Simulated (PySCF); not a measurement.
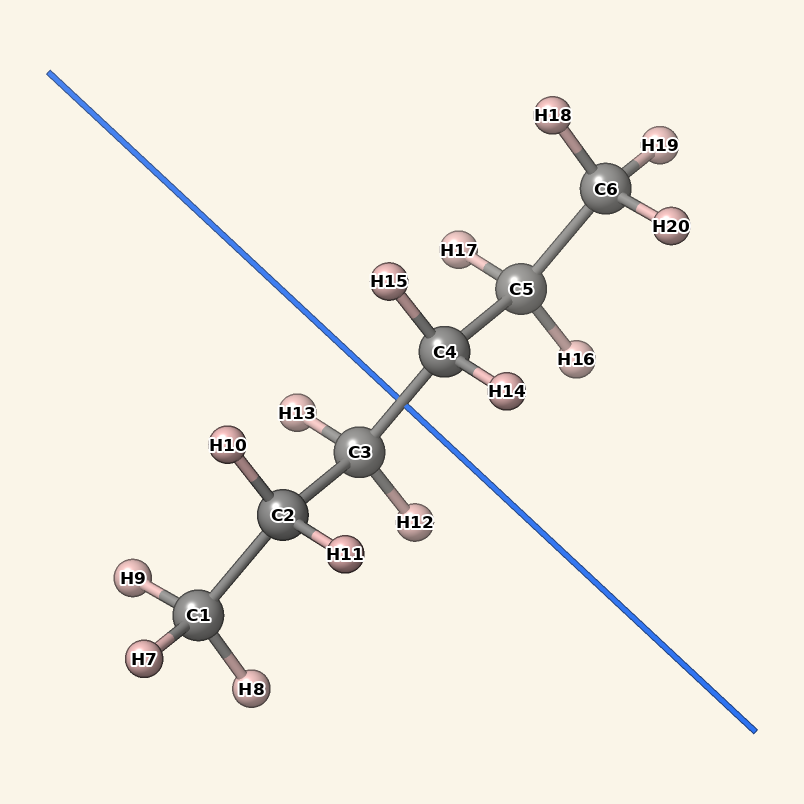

A line through the centre of mass is drawn in. Depth is shown by fading: the farther an atom, the more it takes the colour of the background. The computed structure is the end point of a PBE0-D3(BJ)/def2-SVP optimisation. No frequency run is at hand to confirm it as a minimum.

Q: Is the line a proper rotation axis of the structure, and of what order?

A: Yes, a C2 axis. A turn by 180° leaves no atom in place and moves C1 ↔ C6; C2 ↔ C5; C3 ↔ C4; H7 ↔ H19; H8 ↔ H20; H9 ↔ H18; H10 ↔ H17; H11 ↔ H16; H12 ↔ H14; H13 ↔ H15. The point group is C2h.

The PBE0-D3(BJ)/def2-SVP geometry optimisation behind this (20 atoms in its input) took 35 s of wall time on one thread of Arm Neoverse V1, with a peak memory of 0.6 GiB. The host was shared with other jobs, which can slow a run.
